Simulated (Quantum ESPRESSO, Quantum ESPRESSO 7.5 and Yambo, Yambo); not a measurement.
## A GW chain in Yambo: SbSI (2H monolayer (Janus))

Wanted: ground state, empty states, screening and self-energy for SbSI (2H monolayer (Janus)).

Main program and level: Quantum ESPRESSO 7.5 and Yambo 5.3.0; PBE and many-body steps on it, plane waves.

## (1) The starting structure

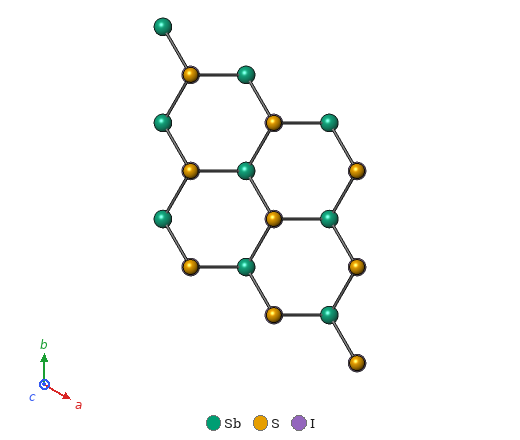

The cell as given, from above (antimony teal, sulfur orange, iodine purple). 3×3×1 cells are drawn.

The cell holds 3 atoms: 1 Sb, 1 S and 1 I. Cell: a = 3.961 Å, b = 3.961 Å, c = 16.000 Å, α = 90.0°, β = 90.0°, γ = 120.0°. Vacuum lies along c.

Structure file:

```cif
data_structure
_symmetry_space_group_name_H-M 'P 1'
_symmetry_Int_Tables_number 1
_cell_length_a 3.9610
_cell_length_b 3.9610
_cell_length_c 16.0000
_cell_angle_alpha 90.000
_cell_angle_beta 90.000
_cell_angle_gamma 120.000
_cell_volume 217.40
loop_
_atom_site_label
_atom_site_type_symbol
_atom_site_fract_x
_atom_site_fract_y
_atom_site_fract_z
_atom_site_occupancy
Sb1 Sb 0.33333 0.66667 0.51676 1
S2 S 0.66667 0.33333 0.60906 1
I3 I 0.66667 0.33333 0.37418 1
```

The structure was relaxed with PBE. The runs that relaxed it are not among those shown. Spin-orbit coupling is left out unless a step names it.

## (2) Ground state

This step: Quantum ESPRESSO 7.5; DFT, PBE, plane waves, norm-conserving pseudopotentials.

The ground-state density comes first.

File pw.in:

```
&control
  calculation = 'scf'
  prefix = 'x'
  outdir = 'o'
  pseudo_dir = 'pseudo'
/
&system
  ibrav = 0
  nat = 3
  ntyp = 3
  ecutwfc = 88.0
  nbnd = 32
  force_symmorphic = .true.
/
&electrons
  conv_thr = 1e-10
  electron_maxstep = 80
  mixing_beta = 0.5
/
ATOMIC_SPECIES
  Sb 121.76 Sb.upf
  S 32.06 S.upf
  I 126.9 I.upf
CELL_PARAMETERS angstrom
  3.9609937904 -0.0000000001 0.0000000000
  -1.9804968951 3.4303212467 0.0000000000
  0.0000000000 0.0000000000 16.0000000000
ATOMIC_POSITIONS crystal
  Sb 0.3333333333 0.6666666667 0.5167600143
  S 0.6666666667 0.3333333333 0.6090568416
  I 0.6666666667 0.3333333333 0.3741831442
K_POINTS automatic
  9 9 1 0 0 0
```

Command:

```
$ OMP_NUM_THREADS=1 mpirun -n 4 pw.x -nk 4 -in pw.in > pw.out
```

Log:

```text
Program PWSCF v.7.5 starts

     This program is part of the open-source Quantum ESPRESSO suite
     for quantum simulation of materials; please cite
         "P. Giannozzi et al., J. Phys.:Condens. Matter 21 395502 (2009);
         "P. Giannozzi et al., J. Phys.:Condens. Matter 29 465901 (2017);
         "P. Giannozzi et al., J. Chem. Phys. 152 154105 (2020);
     in publications or presentations arising from this work. More details at
     Message from routine setup:
     using ibrav=0 with symmetry is DISCOURAGED, use correct ibrav instead

     G-vector sticks info

     bravais-lattice index     =            0
     lattice parameter (alat)  =       7.4852  a.u.
     unit-cell volume          =    1467.0859 (a.u.)^3
     number of atoms/cell      =            3
     number of atomic types    =            3
     number of electrons       =        54.00
     number of Kohn-Sham states=           32
     kinetic-energy cutoff     =      88.0000  Ry
     charge density cutoff     =     352.0000  Ry
     scf convergence threshold =      1.0E-10
     mixing beta               =       0.5000
     number of iterations used =            8  plain     mixing
     Exchange-correlation= PBE
                           (   1   4   3   4   0   0   0)

     celldm(1)=   7.485193  celldm(2)=   0.000000  celldm(3)=   0.000000
     celldm(4)=   0.000000  celldm(5)=   0.000000  celldm(6)=   0.000000

     crystal axes: (cart. coord. in units of alat)
               a(1) = (   1.000000  -0.000000   0.000000 )
               a(2) = (  -0.500000   0.866025   0.000000 )
               a(3) = (   0.000000   0.000000   4.039390 )

     reciprocal axes: (cart. coord. in units 2 pi/alat)
               b(1) = (  1.000000  0.577350 -0.000000 )
               b(2) = (  0.000000  1.154701 -0.000000 )
               b(3) = ( -0.000000 -0.000000  0.247562 )
     Pseudo is Norm-conserving + core correction, Zval = 23.0
     Generated using ONCVPSP code by D. R. Hamann
     Using radial grid of 1434 points,  6 beta functions with:
     Pseudo is Norm-conserving + core correction, Zval =  6.0
     Generated using ONCVPSP code by D. R. Hamann
     Using radial grid of 1146 points,  6 beta functions with:
     Pseudo is Norm-conserving + core correction, Zval = 25.0
     Generated using ONCVPSP code by D. R. Hamann
     Using radial grid of 1188 points,  8 beta functions with:
     Sb               23.00   121.76000     Sb( 1.00)
     S                 6.00    32.06000     S ( 1.00)
     I                25.00   126.90000     I ( 1.00)

      6 Sym. Ops. (no inversion) found

   Cartesian axes

     site n.     atom                  positions (alat units)
         1        Sb     tau(   1) = (  -0.0000000   0.5773503   2.0873954  )
         2        S      tau(   2) = (   0.5000000   0.2886751   2.4602183  )
         3        I      tau(   3) = (   0.5000000   0.2886751   1.5114718  )

     number of k points=    12
                       cart. coord. in units 2pi/alat
        k(    1) = (   0.0000000   0.0000000   0.0000000), wk =   0.0246914
        k(    2) = (   0.0000000   0.1283001   0.0000000), wk =   0.1481481
        k(    3) = (   0.0000000   0.2566001   0.0000000), wk =   0.1481481
        k(    4) = (   0.0000000   0.3849002   0.0000000), wk =   0.1481481
        k(    5) = (   0.0000000   0.5132002   0.0000000), wk =   0.1481481
        k(    6) = (   0.1111111   0.1924501   0.0000000), wk =   0.1481481
        k(    7) = (   0.1111111   0.3207501   0.0000000), wk =   0.2962963
        k(    8) = (   0.1111111   0.4490502   0.0000000), wk =   0.2962963
        k(    9) = (   0.1111111   0.5773503   0.0000000), wk =   0.1481481
        k(   10) = (   0.2222222   0.3849002   0.0000000), wk =   0.1481481
        k(   11) = (   0.2222222   0.5132002   0.0000000), wk =   0.2962963
        k(   12) = (   0.3333333   0.5773503   0.0000000), wk =   0.0493827

     Dense  grid:   163741 G-vectors     FFT dimensions: (  45,  45, 192)

     Initial potential from superposition of free atoms

     starting charge      53.9993, renormalised to      54.0000
     Starting wfcs are   30 randomized atomic wfcs +    2 random wfcs

     per-process dynamical memory:   133.8 Mb

     Self-consistent Calculation

     iteration #  1     ecut=    88.00 Ry     beta= 0.50

     Threshold (ethr) on eigenvalues was too large:
     Diagonalizing with lowered threshold

     total energy              =   -1153.39808906 Ry
     estimated scf accuracy    <       0.20224929 Ry

     iteration #  2     ecut=    88.00 Ry     beta= 0.50

     total energy              =   -1153.40574154 Ry
     estimated scf accuracy    <       0.37008097 Ry

     iteration #  3     ecut=    88.00 Ry     beta= 0.50

     total energy              =   -1153.45427196 Ry
     estimated scf accuracy    <       0.20847260 Ry

     iteration #  4     ecut=    88.00 Ry     beta= 0.50

     total energy              =   -1153.47636720 Ry
     estimated scf accuracy    <       0.00825622 Ry

     iteration #  5     ecut=    88.00 Ry     beta= 0.50

     total energy              =   -1153.47721824 Ry
     estimated scf accuracy    <       0.00048269 Ry

     iteration #  6     ecut=    88.00 Ry     beta= 0.50

     total energy              =   -1153.47726427 Ry
     estimated scf accuracy    <       0.00004096 Ry

     iteration #  7     ecut=    88.00 Ry     beta= 0.50

     total energy              =   -1153.47727031 Ry
     estimated scf accuracy    <       0.00000152 Ry

     iteration #  8     ecut=    88.00 Ry     beta= 0.50

     total energy              =   -1153.47727073 Ry
     estimated scf accuracy    <       0.00000016 Ry

     iteration #  9     ecut=    88.00 Ry     beta= 0.50

     total energy              =   -1153.47727076 Ry
     estimated scf accuracy    <       0.00000001 Ry

     iteration # 10     ecut=    88.00 Ry     beta= 0.50

     total energy              =   -1153.47727076 Ry
     estimated scf accuracy    <          1.6E-09 Ry

     iteration # 11     ecut=    88.00 Ry     beta= 0.50

     End of self-consistent calculation

          k = 0.0000 0.0000 0.0000 ( 20491 PWs)   bands (ev):

  -174.5793-144.7789-121.5457-121.5209-121.5209 -97.7403 -97.7403 -97.7183
   -44.2086 -44.2007 -44.2007 -44.1791 -44.1791 -29.4798 -29.4798 -29.4504
   -29.4447 -29.4447 -13.5203 -12.2362  -7.9002  -2.3631  -1.9323  -1.9323
    -0.9313  -0.1416  -0.1416   1.8398   2.0427   2.0427   5.1732   5.7390

          k = 0.0000 0.1283 0.0000 ( 20441 PWs)   bands (ev):

  -174.5793-144.7789-121.5457-121.5209-121.5209 -97.7403 -97.7403 -97.7183
   -44.2085 -44.1999 -44.1996 -44.1783 -44.1782 -29.4798 -29.4783 -29.4497
   -29.4453 -29.4447 -13.4156 -12.1680  -7.9482  -2.8459  -2.1002  -2.0964
    -0.9245  -0.3654  -0.2613   1.7944   2.2348   2.2675   5.3236   5.8372

          k = 0.0000 0.2566 0.0000 ( 20435 PWs)   bands (ev):

  -174.5793-144.7789-121.5457-121.5209-121.5209 -97.7403 -97.7403 -97.7183
   -44.2082 -44.2007 -44.1998 -44.1786 -44.1773 -29.4803 -29.4748 -29.4479
   -29.4469 -29.4451 -13.1195 -11.9850  -8.1498  -3.6795  -2.4660  -2.3929
    -1.5433  -0.5206  -0.4559   1.5507   2.5767   2.7764   5.5383   6.0753

          k = 0.0000 0.3849 0.0000 ( 20422 PWs)   bands (ev):

     [... further k-points ...]

     highest occupied, lowest unoccupied level (ev):    -0.1416    1.0587

!    total energy              =   -1153.47727076 Ry
     estimated scf accuracy    <          9.6E-11 Ry

     The total energy is the sum of the following terms:
     one-electron contribution =   -2651.88081892 Ry
     hartree contribution      =    1285.37768710 Ry
     xc contribution           =    -154.90010068 Ry
     ewald contribution        =     367.92596174 Ry

     convergence has been achieved in  11 iterations

     XML data file, charge density, pseudopotentials, collected wavefunctions

=------------------------------------------------------------------------------=
   JOB DONE.
=------------------------------------------------------------------------------=
```

Elapsed: 32 s, on 4 MPI ranks of Arm Neoverse V2, shared host; peak memory 0.9 GiB.

This step gave:

```
total energy               : -15693.8578 eV
gap                        : 1.200 eV
k of the valence top       : 0, 0, 0
k of the conduction bottom : 0, 0.4444, 0
least direct gap           : 1.944 eV
```

The gap is indirect, with the least direct gap 0.74 eV higher.

## (3) Bands along the symmetry lines

The cheap functional maps the bands first; the places of the edges decide which points the dearer methods must see.

File pw.in:

```
&control
  calculation = 'bands'
  prefix = 'x'
  outdir = 'o'
  pseudo_dir = 'pseudo'
/
&system
  ibrav = 0
  nat = 3
  ntyp = 3
  ecutwfc = 88.0
  nbnd = 33
  force_symmorphic = .true.
/
&electrons
  conv_thr = 1e-9
  electron_maxstep = 80
  diago_full_acc = .true.
  diago_thr_init = 5e-6
/
ATOMIC_SPECIES
  Sb 121.76 Sb.upf
  S 32.06 S.upf
  I 126.9 I.upf
CELL_PARAMETERS angstrom
  3.9609937904 -0.0000000001 0.0000000000
  -1.9804968951 3.4303212467 0.0000000000
  0.0000000000 0.0000000000 16.0000000000
ATOMIC_POSITIONS crystal
  Sb 0.3333333333 0.6666666667 0.5167600143
  S 0.6666666667 0.3333333333 0.6090568416
  I 0.6666666667 0.3333333333 0.3741831442
K_POINTS crystal
  25
  0.00000000 0.00000000 0.00000000 1
  0.06250000 0.00000000 0.00000000 1
  0.12500000 0.00000000 0.00000000 1
  0.18750000 0.00000000 0.00000000 1
  0.25000000 0.00000000 0.00000000 1
  0.31250000 0.00000000 0.00000000 1
  0.37500000 0.00000000 0.00000000 1
  0.43750000 0.00000000 0.00000000 1
  0.50000000 0.00000000 0.00000000 1
  0.47916667 0.04166667 0.00000000 1
  0.45833333 0.08333333 0.00000000 1
  0.43750000 0.12500000 0.00000000 1
  0.41666666 0.16666666 0.00000000 1
  0.39583333 0.20833333 0.00000000 1
  0.37500000 0.25000000 0.00000000 1
  0.35416666 0.29166666 0.00000000 1
  0.33333333 0.33333333 0.00000000 1
  0.29166666 0.29166666 0.00000000 1
  0.25000000 0.25000000 0.00000000 1
  0.20833333 0.20833333 0.00000000 1
  0.16666666 0.16666666 0.00000000 1
  0.12500000 0.12500000 0.00000000 1
  0.08333333 0.08333333 0.00000000 1
  0.04166667 0.04166667 0.00000000 1
  0.00000000 0.00000000 0.00000000 1
```

Log:

```text
[banner, memory and clock lines left out]
Program PWSCF v.7.5 starts

     Atomic positions and unit cell read from directory:
     o/x.save/

     Message from routine setup:
     using ibrav=0 with symmetry is DISCOURAGED, use correct ibrav instead

     G-vector sticks info

     bravais-lattice index     =            0
     lattice parameter (alat)  =       7.4852  a.u.
     unit-cell volume          =    1467.0859 (a.u.)^3
     number of atoms/cell      =            3
     number of atomic types    =            3
     number of electrons       =        54.00
     number of Kohn-Sham states=           33
     kinetic-energy cutoff     =      88.0000  Ry
     charge density cutoff     =     352.0000  Ry
     Exchange-correlation= PBE
                           (   1   4   3   4   0   0   0)

     celldm(1)=   7.485193  celldm(2)=   0.000000  celldm(3)=   0.000000
     celldm(4)=   0.000000  celldm(5)=   0.000000  celldm(6)=   0.000000

     crystal axes: (cart. coord. in units of alat)
               a(1) = (   1.000000  -0.000000   0.000000 )
               a(2) = (  -0.500000   0.866025   0.000000 )
               a(3) = (   0.000000   0.000000   4.039390 )

     reciprocal axes: (cart. coord. in units 2 pi/alat)
               b(1) = (  1.000000  0.577350 -0.000000 )
               b(2) = (  0.000000  1.154701 -0.000000 )
               b(3) = ( -0.000000 -0.000000  0.247562 )
     Pseudo is Norm-conserving + core correction, Zval = 23.0
     Generated using ONCVPSP code by D. R. Hamann
     Using radial grid of 1434 points,  6 beta functions with:
     Pseudo is Norm-conserving + core correction, Zval =  6.0
     Generated using ONCVPSP code by D. R. Hamann
     Using radial grid of 1146 points,  6 beta functions with:
     Pseudo is Norm-conserving + core correction, Zval = 25.0
     Generated using ONCVPSP code by D. R. Hamann
     Using radial grid of 1188 points,  8 beta functions with:
     Sb               23.00   121.76000     Sb( 1.00)
     S                 6.00    32.06000     S ( 1.00)
     I                25.00   126.90000     I ( 1.00)

      6 Sym. Ops. (no inversion) found

   Cartesian axes

     site n.     atom                  positions (alat units)
         1        Sb     tau(   1) = (  -0.0000000   0.5773503   2.0873954  )
         2        S      tau(   2) = (   0.5000000   0.2886751   2.4602183  )
         3        I      tau(   3) = (   0.5000000   0.2886751   1.5114718  )

     number of k points=    25
                       cart. coord. in units 2pi/alat
        k(    1) = (   0.0000000   0.0000000   0.0000000), wk =   0.0800000
        k(    2) = (   0.0625000   0.0360844   0.0000000), wk =   0.0800000
        k(    3) = (   0.1250000   0.0721688   0.0000000), wk =   0.0800000
[...]
[... 13 further rows ...]
        k(   24) = (   0.0416667   0.0721688   0.0000000), wk =   0.0800000
        k(   25) = (   0.0000000   0.0000000   0.0000000), wk =   0.0800000

     Dense  grid:   163741 G-vectors     FFT dimensions: (  45,  45, 192)

     The potential is recalculated from file :
     o/x.save/charge-density

     Starting wfcs are   30 randomized atomic wfcs +    3 random wfcs

     Band Structure Calculation

     End of band structure calculation

          k = 0.0000 0.0000 0.0000 ( 20491 PWs)   bands (ev):

  -174.5793-144.7790-121.5458-121.5209-121.5209 -97.7404 -97.7404 -97.7184
   -44.2086 -44.2007 -44.2007 -44.1791 -44.1791 -29.4799 -29.4799 -29.4505
   -29.4447 -29.4447 -13.5204 -12.2362  -7.9002  -2.3631  -1.9323  -1.9323
    -0.9313  -0.1416  -0.1416   1.8398   2.0427   2.0427   5.1732   5.7390
     6.2643

          k = 0.0625 0.0361 0.0000 ( 20463 PWs)   bands (ev):

  -174.5793-144.7790-121.5458-121.5209-121.5209 -97.7404 -97.7404 -97.7184
[...]
6.3664

          k = 0.1250 0.0722 0.0000 ( 20433 PWs)   bands (ev):

  -174.5793-144.7790-121.5458-121.5209-121.5209 -97.7404 -97.7404 -97.7184
[...]
6.5990

[...]
k = 0.0417 0.0722 0.0000 ( 20443 PWs)   bands (ev):

  -174.5793-144.7790-121.5458-121.5209-121.5209 -97.7404 -97.7404 -97.7184
[...]
6.3990

          k = 0.0000 0.0000 0.0000 ( 20491 PWs)   bands (ev):

  -174.5793-144.7790-121.5458-121.5209-121.5209 -97.7404 -97.7404 -97.7184
[...]
-29.4447 -29.4447 -13.5204 -12.2362  -7.9002  -2.3631  -1.9323  -1.9323
    -0.9313  -0.1416  -0.1416   1.8398   2.0427   2.0427   5.1732   5.7390
     6.2643

     XML data file, pseudopotentials, collected wavefunctions
```

It took 18 s on 4 MPI ranks; peak memory 0.7 GiB; 71 s of CPU time.

Numbers from this step:

* gap: 1.163 eV
* k of the valence top: 0, 0, 0
* k of the conduction bottom: 0.5, 0, 0
* least direct gap: 1.960 eV

The gap is 1.163 eV, −0.037 eV from the run before at this level.

The electronic bands at the labelled points (eV, zero at the top of the highest filled band):

| point | band 24 | band 25 | band 26 | band 27 | band 28 | band 29 | band 30 | band 31 |
| --- | --- | --- | --- | --- | --- | --- | --- | --- |
| Γ | -1.79 | -0.79 | 0.00 | 0.00 | 1.98 | 2.18 | 2.18 | 5.31 |
| M | -2.90 | -1.28 | -1.00 | -0.80 | 1.16 | 2.92 | 2.99 | 6.20 |
| K | -3.43 | -2.30 | -0.88 | -0.73 | 1.50 | 3.48 | 3.55 | 7.36 |
| Γ | -1.79 | -0.79 | 0.00 | 0.00 | 1.98 | 2.18 | 2.18 | 5.31 |

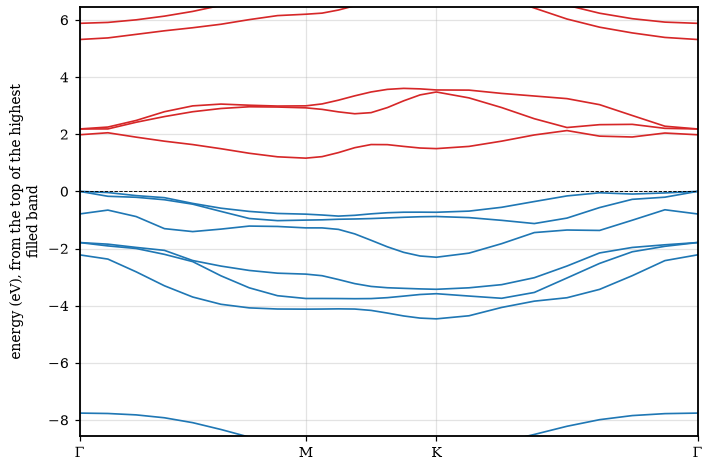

Electronic bands along the path; lines of filled and empty bands in two colours.

(Part 1 of 3 ends here.)

[Paths, hosts, dates, memory and timing lines, banners, echoed tables and standing remarks are left out of the program output.]

[Logs are printed without paths, hosts, clocks, repeated set-up lines and the standing remarks that a program may print on its own settings, such as how far it seeks lower states.]

[Runs of the session that timed out or met a known fault of the program may be left out.]

[Hosts, paths, dates, database ids (printed as entryN), source tags and the programs' standing remarks are cut or masked in the printed files.]
